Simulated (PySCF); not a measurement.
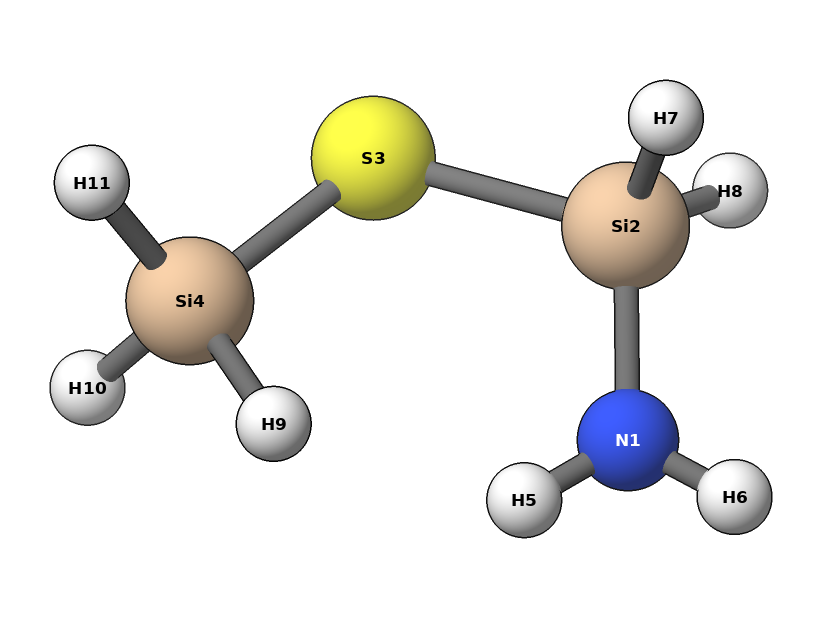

Geometry: an image of a reaction path computed with GFN2-xTB, not a minimum. Electric field gradients from the ground-state density, B3LYP/pcJ-1 (PySCF 2.14.0), non-relativistic apart from any core potentials.

Give the largest field-gradient component, the quadrupole coupling constant and the asymmetry for 14N at N1 (Q = 20.44 mb), 33S at S3 (Q = −67.81 mb).

```tsv
atom	V_zz (a.u.)	e²qQ/h (MHz)	η
N1	−1.012	−4.86	0.28
S3	−1.685	26.8	0.81
```

Run time: the B3LYP/pcJ-1 indirect spin-spin coupling run behind this (11 atoms in its input) took 53 s of wall time on one thread (processor not recorded).
